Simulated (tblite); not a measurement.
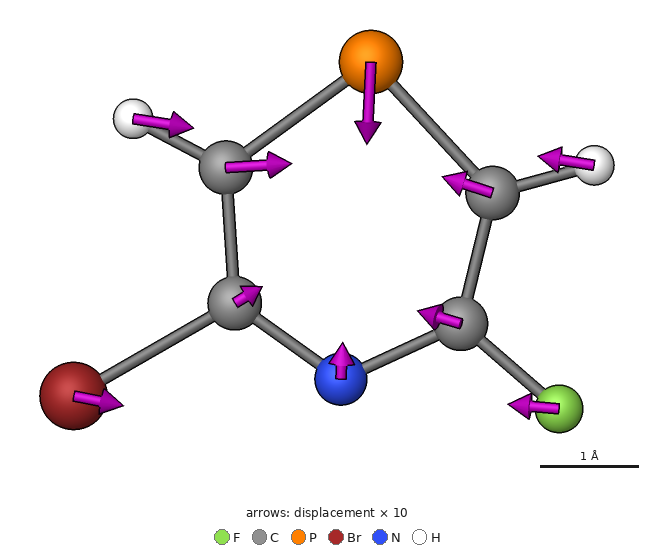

This is a relaxation of C$_{4}$H$_{2}$BrFNP. The starting structure is drawn; purple arrows show the displacements, magnified 10 times. The two geometries are superimposed by the best rigid fit.

Style: ball-and-stick. Shown face on.

These are results of GFN2-xTB geometry optimisation, gas phase (tblite 0.8.0), not measurements. 

Describe the change and its energy.

The P atom moves most after the best rigid fit: 0.086 Å. By element the largest moves are P 0.086 Å, C 0.071 Å, H 0.065 Å, F 0.054 Å, Br 0.053 Å, N 0.039 Å. Among the contacts that change: C–P 1.851 → 1.737 Å, C–N 1.366 → 1.310 Å, C–N 1.346 → 1.312 Å, C–C 1.393 → 1.377 Å. Among the angles between lasting bonds that change: C–C–Br 115.9° → 118.6°, C–C–H 121.4° → 119.0°, C–P–C 97.3° → 99.4°. After 16 geometry steps the energy has fallen by 10.4 kcal/mol.

The GFN2-xTB geometry optimisation behind this (10 atoms in its input) took 0.11 s of wall time on one thread of Arm Neoverse V1, with a peak memory of 0.18 GiB. The host was shared with other jobs.
